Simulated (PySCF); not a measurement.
## Electronic structure of C4H8BrGeN in real space

Input

```
{"job": {"kind": "uv", "xc": "PBE0", "basis": "def2-SVPD", "nstates": 8, "ntriplets": 3}, "charge": 0, "multiplicity": 1}
C      2.573557    -0.215939    -0.710381
C      1.314131     0.011617    -0.406703
C      0.176806    -0.937191    -0.138333
N     -0.822130     0.017866     0.336966
C     -2.172571    -0.425727     0.541651
Ge     0.107125     1.544948    -0.054724
Br     0.327593     2.864864     1.814827
H      3.275896     0.586591    -0.865103
H      2.956610    -1.220567    -0.816620
H      0.410409    -1.689973     0.622914
H     -0.138477    -1.459651    -1.051990
H     -2.629548    -0.800629    -0.383967
H     -2.766949     0.408646     0.911321
H     -2.197308    -1.227356     1.286903
H     -0.419558     2.550489    -1.108674
```

Command:

```sh
OMP_NUM_THREADS=1 python probes_run.py task.json out
```

Geometry: GFN2-xTB.

Method: PBE0/def2-SVPD, SCF density, gas phase in PySCF.

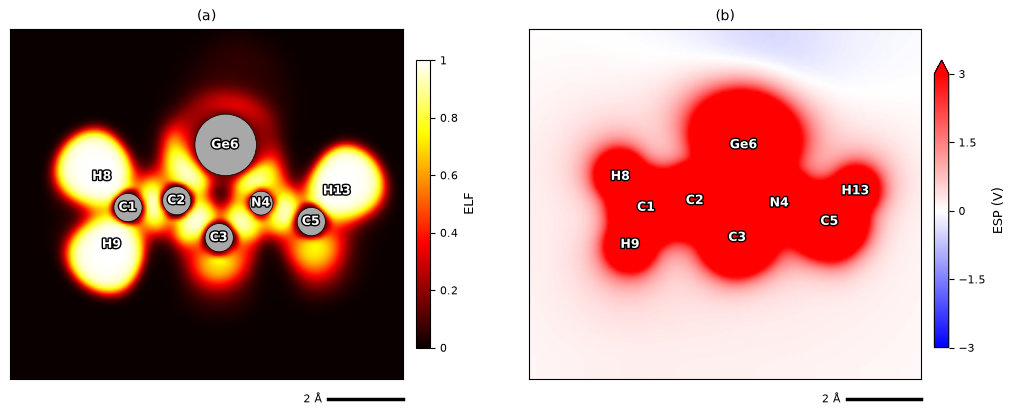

Figure 1. (a) ELF; (b) electrostatic potential on the plane of atoms C3, C2 and Ge6. Grey discs cover the atomic cores in the ELF map.

**What does the map show?**

The plane passes through C, N, Ge and H nuclei.
C–C (1.32 Å): the ELF peaks at about 0.95 between the atoms (a multiple bond).
C–N (1.44 Å): the ELF peaks at about 0.95 between the atoms: a covalent bond.
Ge–N (1.83 Å): the ELF peaks at about 0.85 in the valence shell of N, 0.6 Å from its nucleus, and is about 0.45 at the midpoint.
C–Ge (1.98 Å): the ELF peaks at about 0.90 in the valence shell of C, 0.7 Å from its nucleus, and is about 0.65 at the midpoint.
C–H (1.08 Å): the ELF climbs to about 1 towards the hydrogen, as it does in any bond to H: an ordinary covalent bond to hydrogen.
In this plane, outside the dense part of the molecule, the potential is most negative (−0.4 V) near Br7, which lies off the plane.

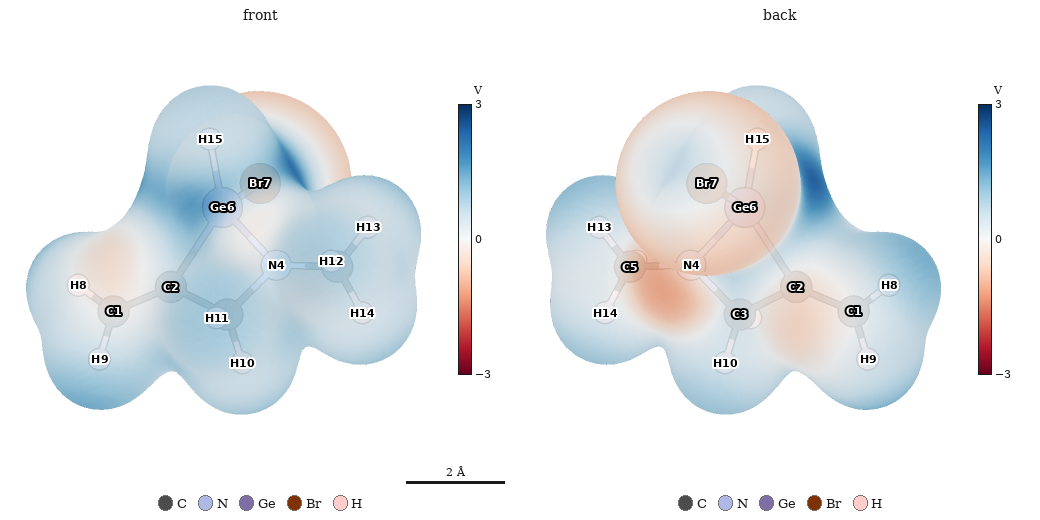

Figure 2. The electrostatic potential painted on the density surface at 0.004 e/bohr³, seen from the front and from behind; red is negative and blue positive.

**Where is the surface potential most negative and most positive?**

The most negative region (about −1.1 V) lies over N4, the most positive (about +2.3 V) over Ge6. Br7 shows a σ-hole: about +0.4 V at the tip opposite its bond, against about −0.6 V on its flanks. N4 is a likely acceptor of a hydrogen bond.

**How polar is the molecule by this calculation?**

Its dipole moment is 2.52 D.

Cost: the TDDFT PBE0/def2-SVPD run behind this (15 atoms in its input) took 2.2 min on one thread of Arm Neoverse N1, with a peak memory of 0.98 GiB. The host was shared with other jobs.
